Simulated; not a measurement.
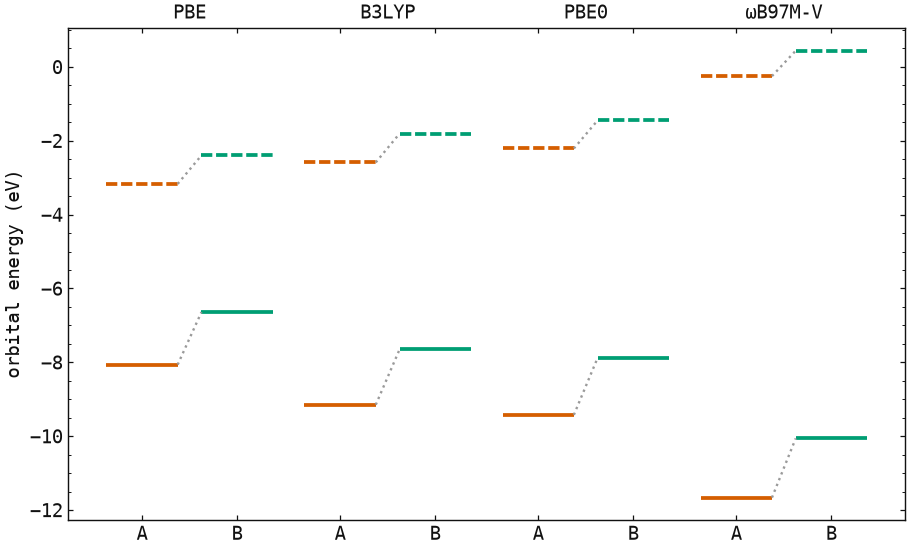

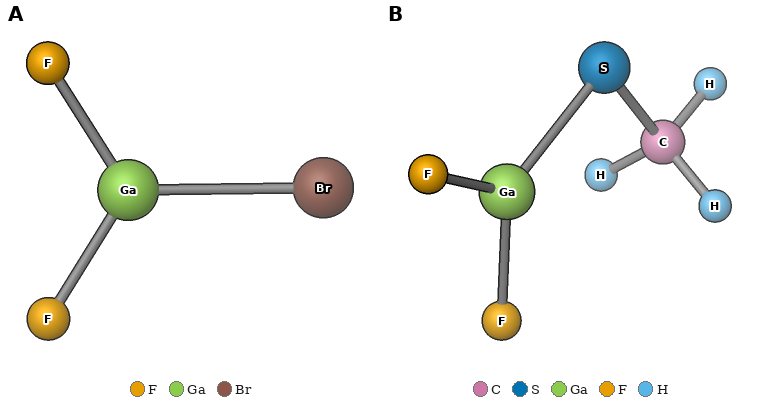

One change: A, GaBrF₂ (SMILES [F][Ga]([F])[Br]), becomes B, CH₃F₂GaS (SMILES C[S][Ga]([F])[F]). Br on Ga is replaced by CH₃S (bound through S). HOMO (solid) and LUMO (dashed) computed in def2-TZVPP at PBE0-D4/def2-TZVP geometries, both minima by their frequencies, gas phase. Empty levels above zero depend strongly on the basis.

> What does the change do to HOMO and LUMO?

PBE: the HOMO rises by 1.42 eV, the LUMO rises by 0.77 eV, and the separation goes from 4.90 to 4.24 eV. B3LYP: the HOMO rises by 1.50 eV, the LUMO rises by 0.78 eV, and the separation goes from 6.56 to 5.85 eV. PBE0: the HOMO rises by 1.55 eV, the LUMO rises by 0.76 eV, and the separation goes from 7.22 to 6.43 eV. ωB97M-V: the HOMO rises by 1.60 eV, the LUMO rises by 0.69 eV, and the separation goes from 11.42 to 10.50 eV.

> Do the functionals agree on the effect?

They agree on the direction for both levels; the HOMO shift lies between 1.42 and 1.60 eV and the LUMO shift between 0.69 and 0.78 eV, while the separations themselves differ by up to 6.5 eV between functionals.

Caveats: one conformer of each flexible molecule.
